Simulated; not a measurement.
## Electronic structure of CH$_{10}$AlO$_{3}$Si (doublet) in real space

The calculation's input:

```
crystal:
  periodic: [false, false, false]
  atoms:
    - {symbol: Al, position_ang: [0.154647, 1.277822, 0.260880]}
    - {symbol: O, position_ang: [0.675461, -0.413906, -0.352157]}
    - {symbol: Si, position_ang: [0.476948, -1.109613, -1.839749]}
    - {symbol: C, position_ang: [-1.634029, 1.621963, -0.495537]}
    - {symbol: H, position_ang: [0.660148, -0.481601, 2.105484]}
    - {symbol: O, position_ang: [0.102661, 0.715990, 2.007838]}
    - {symbol: H, position_ang: [0.957865, -1.093873, 0.646145]}
    - {symbol: O, position_ang: [1.066260, -1.452624, 1.752622]}
    - {symbol: H, position_ang: [-0.878669, -1.699946, -1.973375]}
    - {symbol: H, position_ang: [1.492667, -2.184048, -1.987155]}
    - {symbol: H, position_ang: [0.675554, -0.078025, -2.887494]}
    - {symbol: H, position_ang: [-1.602830, 1.725773, -1.585187]}
    - {symbol: H, position_ang: [-2.067608, 2.544851, -0.099565]}
    - {symbol: H, position_ang: [-2.318004, 0.799826, -0.253157]}
    - {symbol: H, position_ang: [0.244648, 1.353665, 2.707612]}
    - {symbol: H, position_ang: [1.994381, -1.526155, 1.992796]}
basis:
  gaussian: {orbitals: def2-TZVPP}
magnetization: {spin_polarized: true, initial_magnetization: 1}
hamiltonian: {xc: pbe0, dispersion: d4}
output: {orbitals: {seedname: orbitals}}
```

Command:

```sh
dft run in.yaml --threads 4 --pin off --events-out ev --progress --plain --max-ram 66560MiB --backend cuda --devices 0, --max-vram 37GiB
```

A transition-state structure; geometry: PBE0-D4/def2-TZVP.

Method: UKS PBE0-D4/def2-TZVPP.

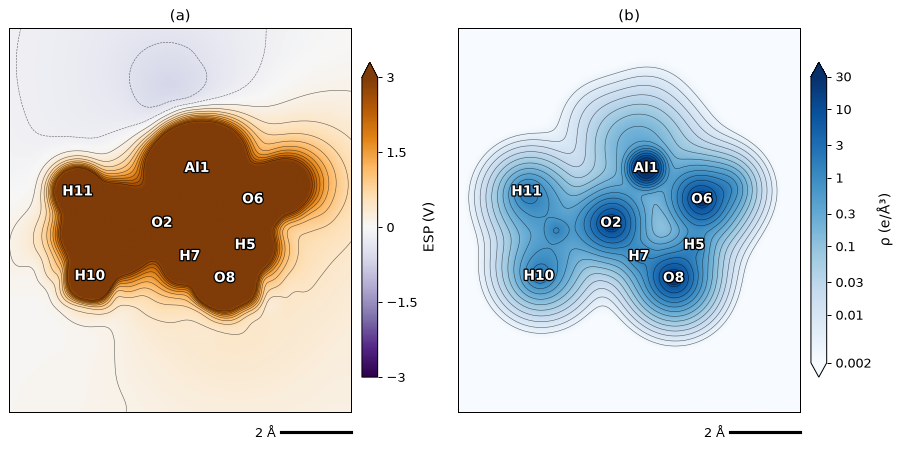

Figure 1. (a) electrostatic potential; (b) electron density on the plane of atoms H5, O8 and H7.

What does the map show?

The plane passes through Al, O and H nuclei.
O2···H7 (1.24 Å): the density falls to about 1 e/Å³ on the way.
Al–O (1.84 Å): ρ at the midpoint is about 0.65 e/Å³.
In this plane, outside the dense part of the molecule, the potential is most negative (−0.6 V) near C4, which lies off the plane.

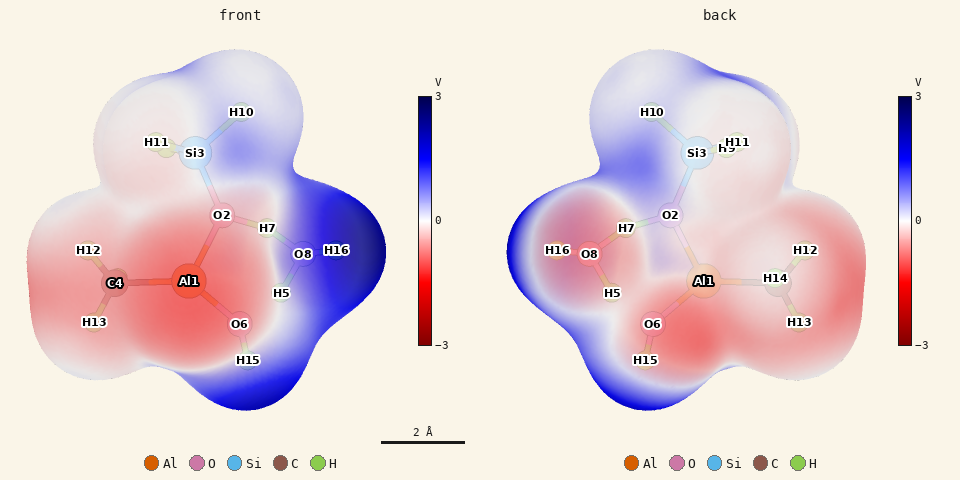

Figure 2. The electrostatic potential painted on the density surface at 0.001 e/bohr³, seen from the front and from behind; red is negative and blue positive.

Describe the electrostatic potential map.

The most negative region (about −1.0 V) lies over O6, the most positive (about +2.5 V) over H16.

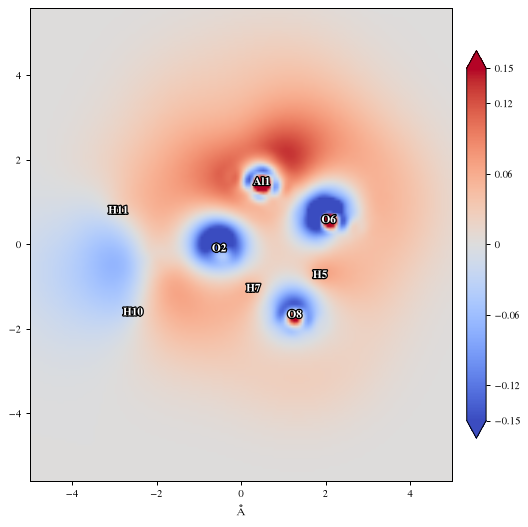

Figure 3. One frontier orbital on the plane of atoms H5, O8 and H7 (values in Å⁻³ᐟ²; the overall sign is arbitrary).

Which orbital is it: HOMO (β) or LUMO (β)?

The LUMO (β), at −0.95 eV. By Hirshfeld shares it lies mainly on Al1 (about 60 %), C4 (about 10 %) and Si3 (about 5 %).

Timing: the PBE0-D4/def2-TZVPP run behind this (16 atoms in its input) took 7 s of wall time on one NVIDIA H100 GPU, with 4 threads of AMD EPYC 7R13. The host and GPU were shared, and the program was a development build.
